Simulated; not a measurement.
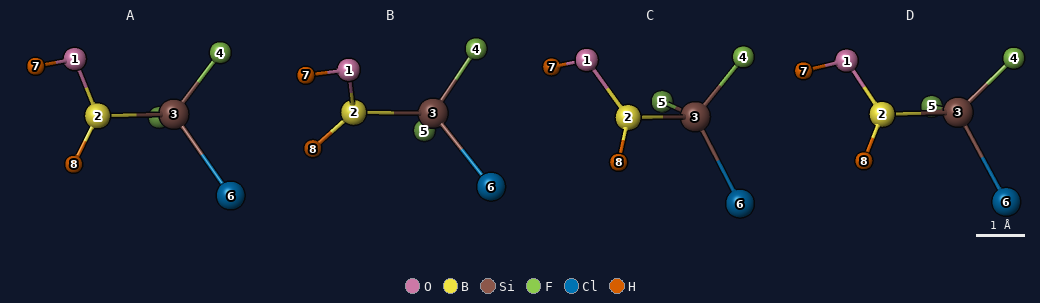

4 geometries from one relaxation of BSiH$_{2}$OClF$_{2}$, in shuffled order. Style: ball-and-stick. Shown from a free direction.

The run was meant to prepare an end point of a later path (torsion) calculation, from a guessed geometry; whether the relaxed structure still is that end point isn't judged here.

Computed with RKS PBE-D4/STO-3G. Settings: no spin polarisation; force threshold 0.015 eV/Å; at most 40 steps.

Order the frames from highest to lowest energy.

C, D, A, B. They are steps 0, 5, 15, 33, at +43.3 kcal/mol, +2.89 kcal/mol, +0.46 kcal/mol relative to the last. The energy falls by 43.3 kcal/mol in 32 accepted moves (33 points after the start). The largest force component goes from 4.3 to 0.015 eV/Å. The line search rejected the trial step at point 13 of the run, counted from 0. The largest move after the best rigid fit is that of H8, 1.65 Å. Largest moves by element: H 1.65 Å, Cl 0.86 Å, F 0.81 Å, O 0.61 Å, B 0.55 Å, Si 0.16 Å. Near-neighbour distances that change, for instance: O1–B2 1.524 → 1.361 Å, Si3–Cl6 2.076 → 2.159 Å, Si3–F5 1.705 → 1.646 Å, B2–H8 1.152 → 1.184 Å. Bond angles that change, for instance: B2–Si3–F4 108.6° → 117.4°, B2–O1–H7 102.0° → 109.6°, F4–Si3–Cl6 113.8° → 106.3°. Among other motions, groups turn about O1–B2 by about 90°, B2–Si3 by about 80°. Cost: 33 s on 1 thread of AMD EPYC 9R45 96-Core Processor (Zen 5), on a shared host, peak memory 0.19 GiB.

Limits of the set-up: STO-3G is a minimal basis, so the numbers are rough.
